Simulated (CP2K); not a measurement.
# SnH4 (SMILES [H][Sn]([H])([H])[H]): a chain of runs

Aim: a geometry optimisation (PM6), then a short trajectory (PM6) of SnH4. 

Program for the calculation: CP2K 2026.2.

3 further runs of the same task are left out: 1 that didn't finish, 2 set aside as unsound or not needed.

## (1) The structure to begin with

SnH4: 5 atoms, total charge 0, spin state singlet. SMILES: `[H][Sn]([H])([H])[H]`. Geometry: a GFN2-xTB relaxation, a rough one for these elements and not checked as a minimum. The run starts from this shape.

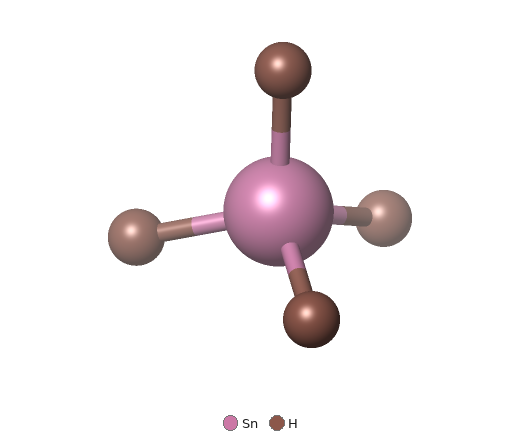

Viewed from a chosen angle; tin pink, hydrogen brown.

## (2) A geometry optimisation at PM6 (run 1)

The input, calc.inp:

```
&GLOBAL
  PROJECT calc
  RUN_TYPE GEO_OPT
  PRINT_LEVEL LOW
&END

&FORCE_EVAL
  METHOD Quickstep
  &DFT
    ! Quickstep
    &QS
      METHOD PM6
      EPS_DEFAULT 1.0E-10
      &SE
        &COULOMB
          CUTOFF [angstrom] 50
          RC_RANGE [angstrom] 0
        &END
        &EXCHANGE
          CUTOFF [angstrom] 50
          RC_RANGE [angstrom] 0
        &END
      &END
    &END
    &POISSON
      PERIODIC NONE
      POISSON_SOLVER ANALYTIC
    &END
    &SCF
      SCF_GUESS ATOMIC
      EPS_SCF 1.0E-07
      MAX_SCF 100
      ADDED_MOS 2
      &DIAGONALIZATION
        ALGORITHM STANDARD
      &END
      &MIXING
        METHOD DIRECT_P_MIXING
        ALPHA 0.4
      &END
    &END
    &PRINT
      &MOMENTS
        PERIODIC F
        REFERENCE COM
        MAX_MOMENT 1
      &END
      &MULLIKEN OFF
      &END
      &HIRSHFELD OFF
      &END
    &END
  &END
  &SUBSYS
    &CELL
      ABC 14.3 14.7 14.2
      PERIODIC NONE
    &END
    &COORD
      UNIT bohr
      Sn    -0.0018708    -0.0004346    -0.0009071
      H      0.0226578    -0.0349032     3.0957871
      H      2.9114821     0.0203335    -1.0485523
      H     -1.4734950     2.5361636    -0.9961502
      H     -1.4587741    -2.5211592    -1.0501964
    &END
    &TOPOLOGY
      &CENTER_COORDINATES
      &END
    &END
  &END
&END

! ionic moves
&MOTION
  &GEO_OPT
    OPTIMIZER BFGS
    MAX_ITER 100
    MAX_FORCE 4.5E-04
    RMS_FORCE 3.0E-04
  &END
  &PRINT
    &TRAJECTORY
      &EACH
        GEO_OPT 1
      &END
    &END
    &FORCES ON
      &EACH
        GEO_OPT 1
      &END
    &END
    &RESTART OFF
    &END
    &RESTART_HISTORY OFF
    &END
  &END
&END
```

Run with:

```bash
$ OMP_NUM_THREADS=1 cp2k.psmp calc.inp > calc.out
```

Output:

```text
CP2K| version string:                                       CP2K version 2026.2
[...]
 GLOBAL| Method name                                                        CP2K
[...]
 GLOBAL| Run type                                                        GEO_OPT
[...]
                             - Atoms:                                          5
[...]
                             - Spherical basis functions:                      8
[...]
 Number of electrons:                                                          8
[...]
     1 P_Mix/Diag. 0.40E+00    0.0     0.84720645        -2.7167809971 -2.72E+00
[...]
  *** SCF run converged in    14 steps ***
[...]
 ENERGY| Total FORCE_EVAL ( QS ) energy [hartree]             -4.646622576054037
[...]
 OPT| Step number                                                              0
[...]
 OPT| Total energy [hartree]                                       -4.6466225761
[...]
 OPT| Step number                                                              3
[...]
 OPT| Total energy [hartree]                                       -4.6537996305
[...]
 OPT| Step number                                                              4
[...]
 OPT| Total energy [hartree]                                       -4.6538018296
[...]
 ***                    GEOMETRY OPTIMIZATION COMPLETED                      ***
[...]
     8 DIIS/Diag.  0.44E-07    0.0     0.00000007        -4.6538018296 -1.67E-13
  *** SCF run converged in     8 steps ***
  Core-core repulsion energy [eV]:                            147.29043116908761
  Core Hamiltonian energy [eV]:                              -176.02404433898386
  Two-electron integral energy [eV]:                         -195.80554961583900
  Electronic energy [eV]:                                    -273.92681914690337
  Total energy [eV]:                                         -126.63638797781573
  Atomic reference energy [eV]:                               128.49555909831457
  Heat of formation [kcal/mol]:                                42.87350794880905
[...]
 SE_DIPOLE| Moment [Debye]          0.00037820      -0.00007055       0.00008652
 SE_DIPOLE| Derivative [a.u.]       0.00000000       0.00000000       0.00000000
 ENERGY| Total FORCE_EVAL ( QS ) energy [hartree]             -4.653801829608311
[...]
```

Wall time 0.26 s (1 thread of Arm Neoverse V2, shared host).

The path in brief:

```csv
step,energy from the first frame kept (eV),largest force (eV/Å)
1,0.0000,0.9850
2,-0.1006,0.1837
3,-0.1036,0.0272
4,-0.1036,0.0018
5,-0.1036,0.0018
```

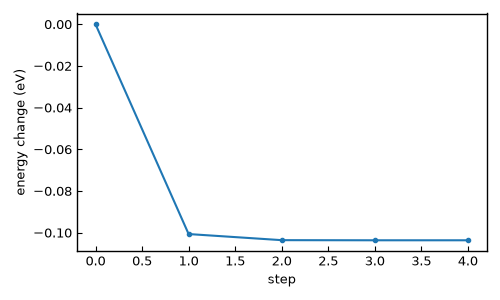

Energy along the run.

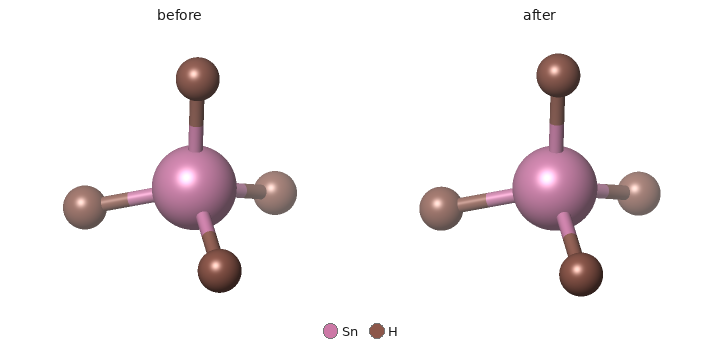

Before and after, at one scale.

After the run. Bond lengths: Sn1–H2 1.702 Å, Sn1–H3 1.702 Å, Sn1–H4 1.702 Å, Sn1–H5 1.702 Å. Angles: H2–Sn1–H3 109.4°, H2–Sn1–H4 109.5°, H2–Sn1–H5 109.5°, H3–Sn1–H4 109.5°, H3–Sn1–H5 109.5°, H4–Sn1–H5 109.5°.

## (3) Molecular dynamics at PM6 (NVT dynamics, thermostat NOSE) (run 2)

The input, gas.inp:

```
&GLOBAL
   PROJECT_NAME gas
   RUN_TYPE MD
   PRINT_LEVEL LOW
   SEED 9691
&END GLOBAL

&FORCE_EVAL
   METHOD Quickstep
   &DFT
      &QS
         METHOD PM6
         EPS_DEFAULT 1.0E-10
         &SE
            &COULOMB
               CUTOFF [angstrom] 50
               RC_RANGE [angstrom] 0
            &END COULOMB
            &EXCHANGE
               CUTOFF [angstrom] 50
               RC_RANGE [angstrom] 0
            &END EXCHANGE
         &END SE
      &END QS
      &POISSON
         PERIODIC NONE
         POISSON_SOLVER ANALYTIC
      &END POISSON
      &SCF
         SCF_GUESS ATOMIC
         EPS_SCF 1.0E-07
         MAX_SCF 100
         ADDED_MOS 2
         &DIAGONALIZATION
            ALGORITHM STANDARD
         &END DIAGONALIZATION
         &MIXING
            METHOD DIRECT_P_MIXING
            ALPHA 0.4
         &END MIXING
      &END SCF
      &PRINT
         &MOMENTS
            PERIODIC F
            REFERENCE COM
            MAX_MOMENT 1
         &END MOMENTS
         &MULLIKEN OFF
         &END MULLIKEN
         &HIRSHFELD OFF
         &END HIRSHFELD
      &END PRINT
   &END DFT
   &SUBSYS
      &CELL
         ABC 14.4 14.8 14.3
         PERIODIC NONE
      &END CELL
      &COORD
         UNIT bohr
         Sn    12.7922516    13.8820528    12.3941959
         H     12.8140779    13.8464032    15.6094175
         H     15.8170473    13.9029154    11.3034856
         H     11.2622083    16.5147116    11.3608048
         H     11.2771542    11.2638392    11.3033779
      &END COORD
      &TOPOLOGY
         &CENTER_COORDINATES
         &END CENTER_COORDINATES
      &END TOPOLOGY
   &END SUBSYS
&END FORCE_EVAL

&MOTION
   &MD
      ENSEMBLE NVT
      STEPS 30
      TIMESTEP 1
      TEMPERATURE 800
      &THERMOSTAT
         TYPE NOSE
         REGION GLOBAL
         &NOSE
            LENGTH 3
            TIMECON [fs] 50
         &END NOSE
      &END THERMOSTAT
   &END MD
   &PRINT
      &TRAJECTORY
         &EACH
            MD 1
         &END EACH
      &END TRAJECTORY
      &FORCES ON
         &EACH
            MD 1
         &END EACH
      &END FORCES
      &RESTART OFF
      &END RESTART
      &RESTART_HISTORY OFF
      &END RESTART_HISTORY
   &END PRINT
&END MOTION
```

Run with:

```bash
$ OMP_NUM_THREADS=1 cp2k.psmp -i gas.inp > gas.out 2>&1
```

Output:

```text
CP2K| version string:                                       CP2K version 2026.2
[...]
 GLOBAL| Method name                                                        CP2K
[...]
 GLOBAL| Run type                                                             MD
[...]
                             - Atoms:                                          5
[...]
                             - Spherical basis functions:                      8
[...]
 Number of electrons:                                                          8
[...]
     1 P_Mix/Diag. 0.40E+00    0.0     0.84653471        -2.7967895659 -2.80E+00
[...]
  *** SCF run converged in    16 steps ***
[...]
 ENERGY| Total FORCE_EVAL ( QS ) energy [hartree]             -4.653801829627088
[...]
 MD| Step number                                                               1
[...]
    10 DIIS/Diag.  0.80E-07    0.0     0.00000008        -4.6472828345 -4.44E-14
  *** SCF run converged in    10 steps ***
  Core-core repulsion energy [eV]:                            146.48891845843389
  Core Hamiltonian energy [eV]:                              -175.76892587315706
  Two-electron integral energy [eV]:                         -194.35797936849298
  Electronic energy [eV]:                                    -272.94791555740358
  Total energy [eV]:                                         -126.45899709896966
  Atomic reference energy [eV]:                               128.49555909831457
  Heat of formation [kcal/mol]:                                46.96423911948952
[...]
 SE_DIPOLE| Moment [Debye]         -0.16764128      -0.02320066      -0.03381702
 SE_DIPOLE| Derivative [a.u.]       0.00001937       0.00001058       0.00001116
 ENERGY| Total FORCE_EVAL ( QS ) energy [hartree]             -4.647282834478153
[...]
 MD| Temperature [K]                             651.411357           649.158903
[...]
```

Wall time 0.56 s (1 thread of Arm Neoverse V2, shared host).

Step by step:

```
step  potential energy change (eV)  largest force (eV/Å)  temperature (K)
   0                        0.0000                0.0018              800
   2                        0.0363                0.7923              729
   4                        0.0907                0.8222              609
   6                        0.1174                0.6902              553
   8                        0.1606                1.2466              456
  10                        0.2175                1.8951              324
  12                        0.2164                1.7745              336
  14                        0.1730                1.0272              458
  16                        0.1523                0.7352              530
  18                        0.1159                0.8445              644
  20                        0.0474                0.5966              843
  22                        0.0200                0.8354              944
  24                        0.0456                1.2144              912
  26                        0.0667                0.7063              885
  28                        0.1031                0.6944              816
  30                        0.1774                1.8943              651
```

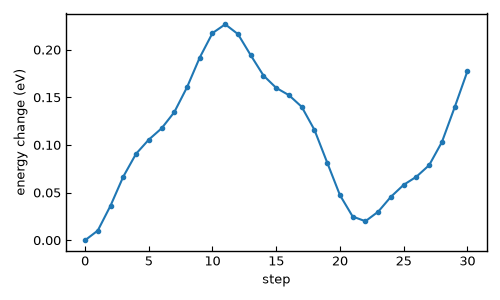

Energy along the run.

## (4) Results

```
                                      quantity          value
           run 1, PM6: total energy at the end    -4.65380 Eh
                     run 1, PM6: dipole moment         0.00 D
                 run 1, PM6: heat of formation  42.9 kcal/mol
run 2, PM6: potential energy of the last frame    -4.64728 Eh
```

**Reading.** The optimisation (run 1, PM6) took 4 steps. The run spans only 30 fs, so it is not equilibrated: the temperature averages 774 K over its second half, against 800 K at the start.
